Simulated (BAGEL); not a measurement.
# singlet [GaNH3]+, step by step

We compute the energy (singlet [GaNH3]+, HF/def2-SVP), then the energy (doublet GaNH3, NEVPT2(3,2)/def2-SVP), then a single-point energy (doublet GaNH3, CASPT2(3,2)/def2-SVP) of GaH3N. 

Program for the calculation: BAGEL 1.2.2.

3 further runs of the same task are left out: 3 set aside as unsound or not needed.

### 1 Starting point

[GaNH3]+: 5 atoms, total charge +1, spin state singlet. SMILES of the parent species: `[NH2][GaH]`. The shape is that of a PBE0-D4/def2-TZVP optimisation. This is one conformer, not always the lowest. That shape belongs to the parent species and isn't relaxed for this state.

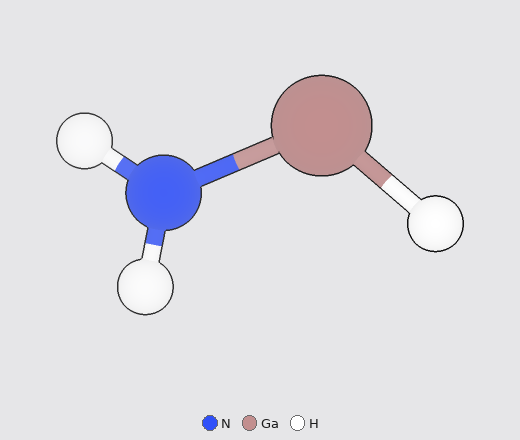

Viewed from a chosen angle; nitrogen blue, gallium pink, hydrogen white.

### 2 A single-point energy at HF/def2-SVP (density fitting with svp-jkfit) (run 1)

hf.json

```json
{ "bagel" : [

{
  "title" : "molecule",
  "basis" : "svp",
  "df_basis" : "svp-jkfit",
  "angstrom" : true,
  "geometry" : [
    { "atom" : "N", "xyz" : [   -0.211905,   -0.683979,    0.064686 ] },
    { "atom" : "Ga", "xyz" : [    0.815495,    0.782921,    0.416986 ] },
    { "atom" : "H", "xyz" : [   -0.946805,   -0.701279,   -0.625114 ] },
    { "atom" : "H", "xyz" : [   -0.115205,   -1.569279,    0.531986 ] },
    { "atom" : "H", "xyz" : [    0.508200,    2.097900,   -0.430100 ] }
  ]
},
{
  "title" : "hf",
  "charge" : 1
},
{
  "title" : "print",
  "file" : "orbitals.molden",
  "orbitals" : true
}

]}
```

Launch:

```
$ BAGEL_NUM_THREADS=1 BAGEL hf.json > hf.out
```

The log of the run:

```text
* using 1 threads per process

  ===============================================================
  ===============================================================

  *** Geometry ***

  { "atom" : "N", "xyz" : [     -0.400442,     -1.292533,      0.122239 ] },
  { "atom" : "Ga", "xyz" : [      1.541062,      1.479506,      0.787989 ] },
  { "atom" : "H", "xyz" : [     -1.789202,     -1.325225,     -1.181294 ] },
  { "atom" : "H", "xyz" : [     -0.217706,     -2.965508,      1.005308 ] },
  { "atom" : "H", "xyz" : [      0.960359,      3.964456,     -0.812771 ] },

  Number of auxiliary basis functions:      397

  Since a DF basis is specified, we compute 2- and 3-index integrals:
    o Being stored without compression. Storage requirement is 0.012 GB

  Number of basis functions:       61
  Number of electrons      :       41

    * METHOD: MOLECULE                             0.09

  *** RHF ***

  === Nuclear Repulsion ===
    95.4201038072

      * DIIS with orbital gradients will be used.

  === RHF iteration (svp) ===
      0      -1978.69263174          0.02368057           0.02
      1      -1978.78001916          0.01887881           0.02
      2      -1978.85247538          0.00161712           0.02
      3      -1978.85376386          0.00036277           0.02
      4      -1978.85380685          0.00017198           0.02
      5      -1978.85381500          0.00003107           0.02
      6      -1978.85381563          0.00000844           0.02
      7      -1978.85381567          0.00000204           0.02
      8      -1978.85381568          0.00000100           0.02
      9      -1978.85381568          0.00000044           0.02
     10      -1978.85381568          0.00000013           0.02
     11      -1978.85381568          0.00000004           0.02
     12      -1978.85381568          0.00000001           0.02
     13      -1978.85381568          0.00000000           0.02
    * SCF iteration converged.

    * Permanent dipole moment:
           (   -0.659069,    -0.141491,    -0.564428) a.u.

    * METHOD: HF                                   0.35

    * METHOD: PRINT                                0.00

  ===============================================================
```

It took 0.72 s on 1 thread of Intel Xeon 6975P-C (Granite Rapids), shared host; peak memory 0.14 GiB.

### 3 Doublet neutral GaNH3: a single-point energy at NEVPT2(3,2)/def2-SVP (density fitting with svp-jkfit) (run 2)

nevpt2.json

```json
{ "bagel" : [

{
  "title" : "molecule",
  "basis" : "svp",
  "df_basis" : "svp-jkfit",
  "angstrom" : true,
  "geometry" : [
    { "atom" : "N", "xyz" : [      -0.211905,      -0.683979,       0.064686 ] },
    { "atom" : "Ga", "xyz" : [       0.815495,       0.782921,       0.416986 ] },
    { "atom" : "H", "xyz" : [      -0.946805,      -0.701279,      -0.625114 ] },
    { "atom" : "H", "xyz" : [      -0.115205,      -1.569279,       0.531986 ] },
    { "atom" : "H", "xyz" : [       0.508200,       2.097900,      -0.430100 ] }
  ]
},

{ "title" : "hf", "charge" : 1 },

{ "title" : "casscf", "nstate" : 1, "nact" : 2, "nclosed" : 19, "nspin" : 1, "active" : [19, 21], "maxiter" : 200, "natocc" : true },

{
  "title" : "nevpt2",
  "nstate" : 1,
  "nact" : 2,
  "nclosed" : 19,
  "nspin" : 1,
  "active" : [19, 21],
  "maxiter" : 200,
  "natocc" : true,
  "ncore" : 10
},

{ "title" : "print", "file" : "orbitals.molden", "orbitals" : true }

]}
```

Launch:

```
$ BAGEL_NUM_THREADS=1 BAGEL nevpt2.json > nevpt2.out
```

The log of the run:

```text
* using 1 threads per process

  ===============================================================
  ===============================================================

  *** Geometry ***

  { "atom" : "N", "xyz" : [     -0.400442,     -1.292533,      0.122239 ] },
  { "atom" : "Ga", "xyz" : [      1.541062,      1.479506,      0.787989 ] },
  { "atom" : "H", "xyz" : [     -1.789202,     -1.325225,     -1.181294 ] },
  { "atom" : "H", "xyz" : [     -0.217706,     -2.965508,      1.005308 ] },
  { "atom" : "H", "xyz" : [      0.960359,      3.964456,     -0.812771 ] },

  Number of auxiliary basis functions:      397

  Since a DF basis is specified, we compute 2- and 3-index integrals:
    o Being stored without compression. Storage requirement is 0.012 GB

  Number of basis functions:       61
  Number of electrons      :       41

    * METHOD: MOLECULE                             0.09

  *** RHF ***

  === Nuclear Repulsion ===
    95.4201038072

      * DIIS with orbital gradients will be used.

  === RHF iteration (svp) ===
      0      -1978.69263174          0.02368057           0.02
      1      -1978.78001916          0.01887881           0.02
      2      -1978.85247538          0.00161712           0.02
      3      -1978.85376386          0.00036277           0.02
      4      -1978.85380685          0.00017198           0.02
      5      -1978.85381500          0.00003107           0.02
      6      -1978.85381563          0.00000844           0.02
      7      -1978.85381567          0.00000204           0.02
      8      -1978.85381568          0.00000100           0.02
      9      -1978.85381568          0.00000044           0.02
     10      -1978.85381568          0.00000013           0.02
     11      -1978.85381568          0.00000004           0.02
     12      -1978.85381568          0.00000001           0.02
     13      -1978.85381568          0.00000000           0.02
    * SCF iteration converged.

    * Permanent dipole moment:
           (   -0.659069,    -0.141491,    -0.564428) a.u.

    * METHOD: HF                                   0.36

  ---------------------------
      CASSCF calculation
  ---------------------------

    ==== Active orbitals : =====
         Orbital 19
         Orbital 21
    ============================

    * nstate   :      1
    * nclosed  :     19
    * nact     :      2
    * nvirt    :     40
  === CASSCF iteration (svp) ===

    * Using the second-order algorithm

      0  0     -1979.11362335     1.20e-02      0.01

      1  0     -1979.13222394     6.35e-04      0.12

      2  0     -1979.13226487     4.70e-04      0.12

      3  0     -1979.13226496     2.01e-05      0.12

      4  0     -1979.13226496     4.80e-05      0.07

      5  0     -1979.13226496     2.14e-06      0.13

      6  0     -1979.13226496     4.30e-06      0.08

      7  0     -1979.13226496     5.27e-06      0.07

      8  0     -1979.13226496     3.58e-06      0.06

      9  0     -1979.13226496     5.22e-06      0.07

     10  0     -1979.13226496     1.46e-06      0.07

     11  0     -1979.13226496     3.75e-06      0.07

     12  0     -1979.13226496     1.67e-06      0.07

     13  0     -1979.13226496     2.23e-06      0.07
[... 15 lines of this table left out ...]
     21  0     -1979.13226496     1.02e-07      0.07

     22  0     -1979.13226496     3.21e-07      0.06

     23  0     -1979.13226496     2.48e-06      0.07

     24  0     -1979.13226496     3.55e-07      0.06

     25  0     -1979.13226496     4.28e-06      0.07

     26  0     -1979.13226496     1.75e-06      0.06

     27  0     -1979.13226496     7.48e-07      0.07
[... 277 further lines ...]
    166  0     -1979.13226496     1.69e-07      0.09

    167  0     -1979.13226496     1.36e-07      0.09

    168  0     -1979.13226496     1.62e-07      0.09

    169  0     -1979.13226496     1.26e-07      0.09

    170  0     -1979.13226496     1.28e-07      0.10

    171  0     -1979.13226496     1.40e-07      0.10

    172  0     -1979.13226496     1.15e-07      0.09

    173  0     -1979.13226496     1.37e-07      0.09

    174  0     -1979.13226496     8.51e-08      0.10

    175  0     -1979.13226496     1.62e-07      0.10

    176  0     -1979.13226496     9.50e-08      0.09

    177  0     -1979.13226496     8.11e-08      0.09

    178  0     -1979.13226496     1.32e-07      0.09

    179  0     -1979.13226496     8.72e-08      0.09
[... 27 lines of this table left out ...]
    193  0     -1979.13226496     1.15e-07      0.06

    194  0     -1979.13226496     7.37e-08      0.06

    195  0     -1979.13226496     1.23e-07      0.06

    196  0     -1979.13226496     8.79e-08      0.06

    197  0     -1979.13226496     1.67e-07      0.07

    198  0     -1979.13226496     6.56e-08      0.06

    199  0     -1979.13226496     1.54e-07      0.06

  ERROR: EXCEPTION RAISED:  Max iteration reached during the second-order optimization.
```

Run time: 15 s. Hardware: 1 thread of Intel Xeon 6975P-C (Granite Rapids), shared host; peak memory 0.14 GiB.

The iterations ended before the threshold was met.

### 4 Doublet neutral GaNH3: a single-point energy at CASPT2(3,2)/def2-SVP (density fitting with svp-jkfit) (run 3)

input.json

```json
{ "bagel" : [

{
  "title" : "molecule",
  "basis" : "svp",
  "df_basis" : "svp-jkfit",
  "angstrom" : true,
  "geometry" : [
    { "atom" : "N", "xyz" : [      -0.211905,      -0.683979,       0.064686 ] },
    { "atom" : "Ga", "xyz" : [       0.815495,       0.782921,       0.416986 ] },
    { "atom" : "H", "xyz" : [      -0.946805,      -0.701279,      -0.625114 ] },
    { "atom" : "H", "xyz" : [      -0.115205,      -1.569279,       0.531986 ] },
    { "atom" : "H", "xyz" : [       0.508200,       2.097900,      -0.430100 ] }
  ]
},

{
  "title" : "hf",
  "charge" : 1
},

{
  "title" : "casscf",
  "nstate" : 1,
  "nact" : 2,
  "nclosed" : 19,
  "nspin" : 1,
  "active" : [19, 21],
  "maxiter" : 200,
  "natocc" : true
},

{
  "title" : "print",
  "file" : "orbitals.molden",
  "orbitals" : true
},

{
  "title" : "smith",
  "method" : "caspt2",
  "ms" : true,
  "xms" : true,
  "sssr" : true,
  "shift" : 0.2,
  "shift_imag" : true,
  "ncore" : 10
}

]}
```

Launch:

```
$ BAGEL_NUM_THREADS=1 BAGEL input.json > input.out
```

The log of the run:

```text
* using 1 threads per process

  ===============================================================
  ===============================================================

  *** Geometry ***

  { "atom" : "N", "xyz" : [     -0.400442,     -1.292533,      0.122239 ] },
  { "atom" : "Ga", "xyz" : [      1.541062,      1.479506,      0.787989 ] },
  { "atom" : "H", "xyz" : [     -1.789202,     -1.325225,     -1.181294 ] },
  { "atom" : "H", "xyz" : [     -0.217706,     -2.965508,      1.005308 ] },
  { "atom" : "H", "xyz" : [      0.960359,      3.964456,     -0.812771 ] },

  Number of auxiliary basis functions:      397

  Since a DF basis is specified, we compute 2- and 3-index integrals:
    o Being stored without compression. Storage requirement is 0.012 GB

  Number of basis functions:       61
  Number of electrons      :       41

    * METHOD: MOLECULE                             0.09

  *** RHF ***

  === Nuclear Repulsion ===
    95.4201038072

      * DIIS with orbital gradients will be used.

  === RHF iteration (svp) ===
      0      -1978.69263174          0.02368057           0.02
      1      -1978.78001916          0.01887881           0.02
      2      -1978.85247538          0.00161712           0.02
      3      -1978.85376386          0.00036277           0.02
      4      -1978.85380685          0.00017198           0.02
      5      -1978.85381500          0.00003107           0.02
      6      -1978.85381563          0.00000844           0.02
      7      -1978.85381567          0.00000204           0.02
      8      -1978.85381568          0.00000100           0.02
      9      -1978.85381568          0.00000044           0.02
     10      -1978.85381568          0.00000013           0.02
     11      -1978.85381568          0.00000004           0.02
     12      -1978.85381568          0.00000001           0.02
     13      -1978.85381568          0.00000000           0.02
    * SCF iteration converged.

    * Permanent dipole moment:
           (   -0.659069,    -0.141491,    -0.564428) a.u.

    * METHOD: HF                                   0.35

  ---------------------------
      CASSCF calculation
  ---------------------------

    ==== Active orbitals : =====
         Orbital 19
         Orbital 21
    ============================

    * nstate   :      1
    * nclosed  :     19
    * nact     :      2
    * nvirt    :     40
  === CASSCF iteration (svp) ===

    * Using the second-order algorithm

      0  0     -1979.11362335     1.20e-02      0.01

      1  0     -1979.13222394     6.35e-04      0.11

      2  0     -1979.13226487     4.70e-04      0.10

      3  0     -1979.13226496     2.01e-05      0.11

      4  0     -1979.13226496     4.80e-05      0.07

      5  0     -1979.13226496     2.14e-06      0.12

      6  0     -1979.13226496     4.30e-06      0.08

      7  0     -1979.13226496     5.27e-06      0.07

      8  0     -1979.13226496     3.58e-06      0.07

      9  0     -1979.13226496     5.22e-06      0.07

     10  0     -1979.13226496     1.46e-06      0.07

     11  0     -1979.13226496     3.75e-06      0.07

     12  0     -1979.13226496     1.67e-06      0.06

     13  0     -1979.13226496     2.23e-06      0.07
[... 15 lines of this table left out ...]
     21  0     -1979.13226496     1.02e-07      0.07

     22  0     -1979.13226496     3.21e-07      0.08

     23  0     -1979.13226496     2.48e-06      0.07

     24  0     -1979.13226496     3.55e-07      0.06

     25  0     -1979.13226496     4.28e-06      0.07

     26  0     -1979.13226496     1.75e-06      0.06

     27  0     -1979.13226496     7.48e-07      0.07
[... 277 further lines ...]
    166  0     -1979.13226496     1.69e-07      0.07

    167  0     -1979.13226496     1.36e-07      0.07

    168  0     -1979.13226496     1.62e-07      0.07

    169  0     -1979.13226496     1.26e-07      0.07

    170  0     -1979.13226496     1.28e-07      0.07

    171  0     -1979.13226496     1.40e-07      0.08

    172  0     -1979.13226496     1.15e-07      0.07

    173  0     -1979.13226496     1.37e-07      0.07

    174  0     -1979.13226496     8.51e-08      0.07

    175  0     -1979.13226496     1.62e-07      0.07

    176  0     -1979.13226496     9.50e-08      0.06

    177  0     -1979.13226496     8.11e-08      0.07

    178  0     -1979.13226496     1.32e-07      0.07

    179  0     -1979.13226496     8.72e-08      0.07
[... 27 lines of this table left out ...]
    193  0     -1979.13226496     1.15e-07      0.07

    194  0     -1979.13226496     7.37e-08      0.07

    195  0     -1979.13226496     1.23e-07      0.07

    196  0     -1979.13226496     8.79e-08      0.06

    197  0     -1979.13226496     1.67e-07      0.07

    198  0     -1979.13226496     6.56e-08      0.07

    199  0     -1979.13226496     1.54e-07      0.07

  ERROR: EXCEPTION RAISED:  Max iteration reached during the second-order optimization.
```

It took 14 s on 1 thread of Intel Xeon 6975P-C (Granite Rapids), shared host; peak memory 0.14 GiB.

No converged result was reached.

### 5 Outcome

```
                         quantity                      value
 run 1, HF/def2-SVP: total energy             -1978.85382 Eh
  run 1, HF/def2-SVP: HOMO energy                  -16.58 eV
  run 1, HF/def2-SVP: LUMO energy                   -7.06 eV
run 1, HF/def2-SVP: HOMO–LUMO gap                    9.53 eV
     doublet neutral GaNH3, run 2  no result (not converged)
     doublet neutral GaNH3, run 3  no result (not converged)
```

In words: 2 of the 3 runs did not end normally.
